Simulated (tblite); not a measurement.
C4H6ClO2Si: geometry relaxation (part 4 of 4)

C4H6ClO2Si, multiplicity 2; GFN2-xTB geometry optimisation, gas phase (tblite 0.8.0). It belongs to a series of runs on one base structure; here: H removed from sp2 C.

Geometry of the input (Å):
```
C  2.8282  0.0775  0.3561
C  1.6505  0.5164  -0.0458
C  0.3461  -0.0528  0.4075
C  -0.3119  -0.9593  -0.6663
O  -1.7255  -0.9980  -0.3809
Si -2.1193  0.4726  0.3055
Cl -2.9078  1.6500  -1.1539
O  -0.5690  1.0495  0.6266
H  3.7817  -0.2649  0.6824
H  1.6201  1.3280  -0.7478
H  0.4407  -0.5884  1.3559
H  -0.1655  -0.5959  -1.6783
H  0.0863  -1.9831  -0.5961
H  -2.9554  0.3479  1.5131
```

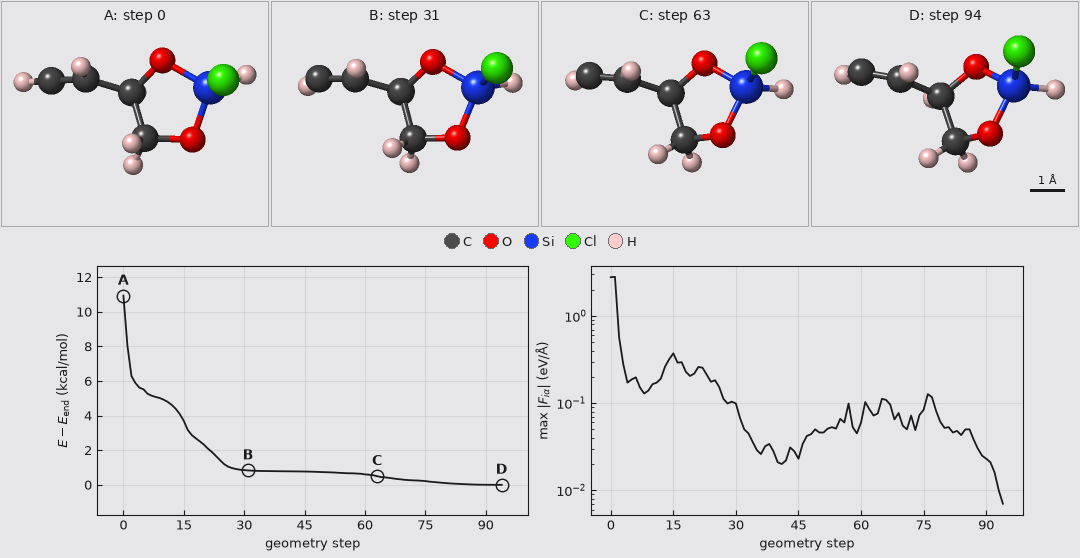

Fig. 1: Frames of the relaxation (ball-and-stick view, seen at a tilt) above the curves, on which the letters mark them (steps are counted from 0).

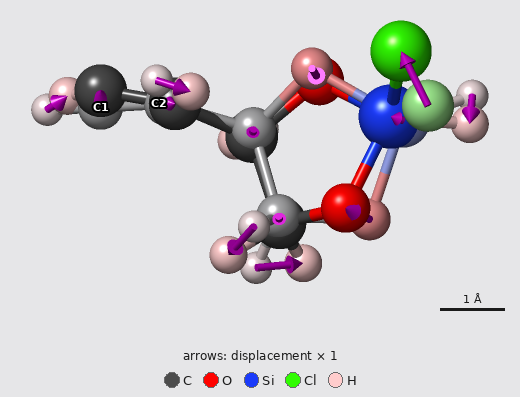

Fig. 2: Start (faint) and end (solid) with the displacements as pink arrows, at true length (ball-and-stick view, seen at a tilt). The two geometries are laid on each other by the best rigid fit. Over 94 geometry steps the energy falls by 10.9 kcal/mol. Largest force component: 2.8 eV/Å at the start, 0.007 eV/Å at the end. The largest move after the best rigid fit is that of Cl7, 0.98 Å. Largest moves by element: Cl 0.98 Å, H 0.92 Å, O 0.77 Å, C 0.60 Å, Si 0.24 Å. Distances before and after: C3–O8 1.449 → 1.399 Å, Si6–Cl7 2.034 → 1.986 Å, Si6–O8 1.685 → 1.638 Å, C4–O5 1.443 → 1.399 Å. Among the angles that change: C2–C1–H9 179.3° → 139.4°, Cl7–Si6–O8 107.2° → 114.5°, C3–C2–H10 117.5° → 111.5°. (Atoms are counted from 1 in the order of the input.)

## Results in brief

- outcome: converged
- total energy: −708.7973 eV
- wall time: 0.63 s
- peak memory: 0.18 GiB

Hardware: one thread of Arm Neoverse V2. The host was shared with other jobs.
